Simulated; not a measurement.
## Single-point calculation of Si

Si (6 atoms in the cell), computed with DFT, PBE, plane waves, PAW, no spin polarisation.

The structure was built on a prototype by a generator; it need not be a known phase. Figures and captions count atoms from 1; the log counts them from 0 in places.

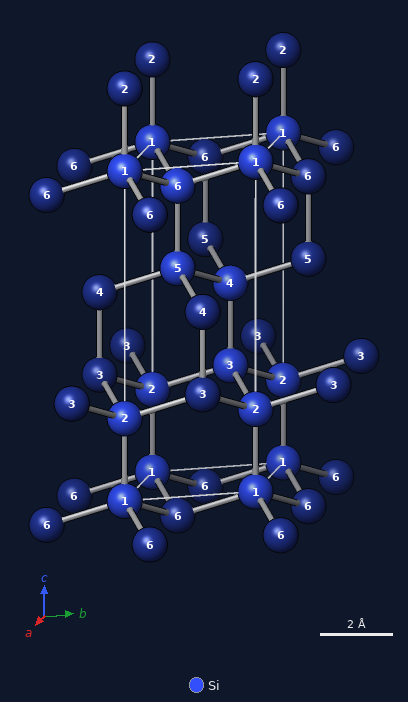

*The input geometry (ball-and-stick view of the cell of the calculation, seen slightly off an axis; neighbours outside the cell are drawn fainter; atoms are numbered from 1 in the order of the input).*

Near neighbours in the crystal (not all of them lie inside the picture): Si has 4 Si at 2.37 Å.

**Input**
```yaml
crystal:
  lattice:
    - [3.8680010522, 0.0, 0.0]
    - [-1.9340005261, 3.349787173, 0.0]
    - [0.0, 0.0, 9.4747166223]
  atoms:
    - { symbol: Si, position: [0.0, 0.0, 1.1686e-06] }
    - { symbol: Si, position: [0.0, 0.0, 0.2499988314] }
    - { symbol: Si, position: [0.3333333333, 0.6666666667, 0.333334502] }
    - { symbol: Si, position: [0.3333333333, 0.6666666667, 0.5833321647] }
    - { symbol: Si, position: [0.6666666667, 0.3333333333, 0.6666678353] }
    - { symbol: Si, position: [0.6666666667, 0.3333333333, 0.916665498] }
basis:
  ecutwfc: 420
kpoints:
  mp_grid: { grid: [12, 12, 4] }
hamiltonian:
  xc: pbe
scf:
  occupations: { method: tetrahedron_uncorrected }
output:
  forces: true
  eigenvalues: true
  stress: true
```

Launch command:
```bash
dft run input.yaml --threads 1 --pin off --max-ram 2560MiB --backend cpu --events-out ev --progress --plain --runs-dir out
```

**Log**
```
Engine: dft, x86_64-unknown-linux-gnu
Pseudopotentials: kind: paw
Pseudopotential: Si, paw, valence charge 4, recommended cutoff 420 eV (normal), Si.paw
Functional definition: PBE
  parameter kappa = 0.804
  parameter beta = 0.06672455060314922
  exchange = pbe_x(kappa = kappa, mu = beta*pi^2/3)
  correlation = pbe_c(beta = beta)
Crystal: 6 atoms, lattice volume = 122.764 Å³
Basis set: ecut = 420 eV, 2431 PW (Γ), exchange–correlation on 54×54×128 points (8 copies of the dense FFT grid, shifted against one another)
Bands: 18, of which v1, the nominal top of the filled ones, is band 12 counted from 1 (11 counted from 0)
Symmetry: 36 space group operations
k-points: 69 of 576
Non-local potential: Si, projectors of the file, l = 0: 2, l = 1: 2, l = 2: 2
PAW form: soft (Blöchl's): semilocal exchange-correlation on the pseudo side does not see the compensation charge
PAW one-centre angular grid: Si, 110 points (default); XC on 64 Gauss nodes
Initial density: superposition of atomic densities (neutral atoms: chi_scale 0, normalization atom), corrected by the library's trained network
Initial wavefunctions: pseudopotential atomic-orbital guess
Functional: x = pbe(κ = 0.804, μ = 0.2195149727645171), c = pbe(β = 0.06672455060314922)
SCF iter   1: F=—  HF=-3814.859715 eV  |F-HF|=—  |Δ(HF+E_count)|=         —  Δρ=1.28e-3  dr2=1.33e-3  ethr=1.77e-3  ⟨swp⟩=7.3  Hψ=8075  notcnv=0
preconditioner: auto → Resta (q_TF=auto, 2.078 Å⁻¹)  ε∞=5.4  [insulator: Δε(μ)=0.651 eV  Ē_g=7.831 eV  n_scr=24 (ndim 8)  ℏωp=16.4 eV  f_vac=0.000  ε∞_Penn≈5.4]
SCF iter   2: F=—  HF=-3814.860684 eV  |F-HF|=—  |Δ(HF+E_count)|=   9.69e-4  Δρ=6.88e-4  dr2=3.99e-4  ethr=5.55e-6  ⟨swp⟩=2.6  Hψ=2823  notcnv=0  defer=108
SCF iter   3: F=—  HF=-3814.860841 eV  |F-HF|=—  |Δ(HF+E_count)|=   1.57e-4  Δρ=8.55e-5  dr2=1.13e-5  ethr=1.66e-6  ⟨swp⟩=3.0  Hψ=2266  notcnv=0  defer=109
SCF iter   4: F=—  HF=-3814.860849 eV  |F-HF|=—  |Δ(HF+E_count)|=   8.50e-6  Δρ=2.14e-5  dr2=9.62e-7  ethr=4.71e-8  ⟨swp⟩=3.0  Hψ=2267  notcnv=0  defer=109
iter 5 did not close the SCF: its close was put off for the readings that it lacked (scf_convergence_deferred on its scf_iter line)
SCF iter   5: F=-3814.860850 eV  HF=-3814.860850 eV  |F-HF|=2.49e-8  |Δ(HF+E_count)|=   8.99e-7  Δρ=4.78e-6  dr2=1.56e-8  ethr=4.01e-9  ⟨swp⟩=2.4  Hψ=2298  notcnv=0  defer=109
SCF iter   6: F=-3814.860850 eV  HF=-3814.860850 eV  |F-HF|=3.00e-11  |Δ(HF+E_count)|=   2.92e-8  Δρ=1.59e-6  dr2=2.09e-9  ethr=6.51e-11  ⟨swp⟩=3.6  Hψ=5774  notcnv=0
SCF 1 converged in 6 iterations: F = -3814.860850 eV  dr2 = 2.09e-9
  greatest PAW one-centre occupation: 0.633 electrons in one spin orbital (limit 2), on the Si atom at site 5 (counted from 0), in its partial waves of l = 0
SCF converged after 6 iterations
Free energy (F): -3814.860850 eV
Harris-Foulkes:  -3814.860850 eV  (|F-HF|=3.00e-11)
Internal energy: -3814.860850 eV  (E = F + TS)
E sigma→0 (E₀):  -3814.860850 eV
Fermi energy:    6.002920 eV
--- Per-component energies (eV) ---
  E_band       = 24.037300
  E_kinetic    = 240.401300
  E_local      = -168.444799  (includes V_loc(G=0)·N_el)
  E_nonlocal   = 155.251303
  E_hartree    = 45.525781
  E_xc         = -330.364151
  E_vxc        = -279.455942  (∫ρ·V_xc dr)
  E_paw        = -3076.585086  (= ΣΔE_a)
  E_vpaw       = -14.765807  (= ΣTr[D̂ρ^β])
  E_aug_tail   = 0.000038  (compensation charges beyond the density's cutoff)
  E_ewald      = -680.645236
  E_smearing   = -0.000000  (= −TS)
  E_closure    = -0.000000  (closes the sum)
  Σ components = -3814.860850   (vs F -3814.860850, Δ=0.00e0)
--- Forces (eV/Å), atoms counted from 1 ---
  atom   1  Si     0.00000000    -0.00000000    -0.00024310
  atom   2  Si     0.00000000     0.00000000     0.00024310
  atom   3  Si     0.00000000    -0.00000000    -0.00024310
  atom   4  Si     0.00000000     0.00000000     0.00024310
  atom   5  Si     0.00000000    -0.00000000    -0.00024310
  atom   6  Si     0.00000000     0.00000000     0.00024310
  max |Σ_I F_I| component: 2.59e-16 eV/Å
--- Stress (GPa, compression-positive) ---
        0.003118      -0.000000       0.000000
        0.000000       0.003118      -0.000000
        0.000000      -0.000000      -0.000958
  P = ⅓ Tr σ = 0.0018 GPa (0.018 kbar)
--- Band table (eV; the first three rows and the last of 69) ---
  k-point 0: bands = ["-5.8102", "-4.4612", "-4.4612", "0.7330", "0.7330", "5.0196", "5.0196", "5.0196", "5.0196", "6.0027", "6.0029", "6.0029", "7.6879", "7.6879", "8.5548", "8.5548", "8.5548", "9.1186"]
  k-point 1: bands = ["-5.7209", "-5.0259", "-3.8567", "-0.3730", "2.1154", "4.8729", "4.8729", "5.1437", "5.2572", "5.2572", "5.8625", "5.8625", "7.5194", "7.9545", "8.5603", "8.7614", "8.7614", "9.4011"]
  k-point 2: bands = ["-5.4558", "-5.4558", "-3.5338", "-0.8646", "3.6380", "3.6380", "4.8236", "4.8236", "5.5617", "5.5617", "5.5617", "5.5617", "7.4621", "8.2808", "8.2808", "9.1902", "9.1902", "9.1902"]
  k-point 68: bands = ["-2.6071", "-2.6071", "-2.6071", "-0.7779", "-0.7779", "-0.7779", "2.0796", "2.0796", "2.0796", "3.3064", "3.3064", "3.3064", "9.3667", "9.3667", "9.3667", "9.5158", "9.5158", "9.5158"]
```

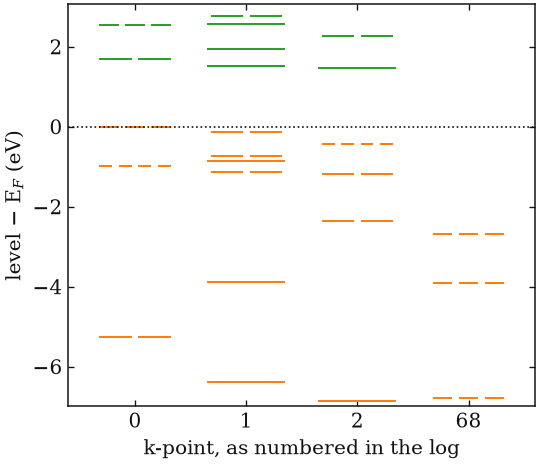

*Kohn–Sham levels near the Fermi level (dotted) at the few k-points that the log prints; levels within 0.02 eV of each other stand side by side.*

Among these points the highest filled and lowest empty levels are 1.46 eV apart; the gap on the full mesh, 0.65 eV, has an edge at a point that isn't printed.

**Key numbers**

- outcome: converged
- space group (tolerance 0.01 Å): Fd-3m (227)
- electrons treated: 24
- free energy: −3814.8609 eV
- Fermi energy: 6.003 eV
- gap on the k-point mesh: 0.65 eV
- pressure: 0.00 GPa
- largest force (length of the vector): under 0.001 eV/Å
- hardware: 1 thread of Intel Xeon (Sapphire Rapids), 128 GiB of memory available, shared host
- wall time: 8.1 s
- peak memory: 0.45 GiB

**Remarks**

Settings chosen away from the usual ones: scf.occupations.width removed; scf.occupations.method set to tetrahedron_uncorrected (from gaussian).
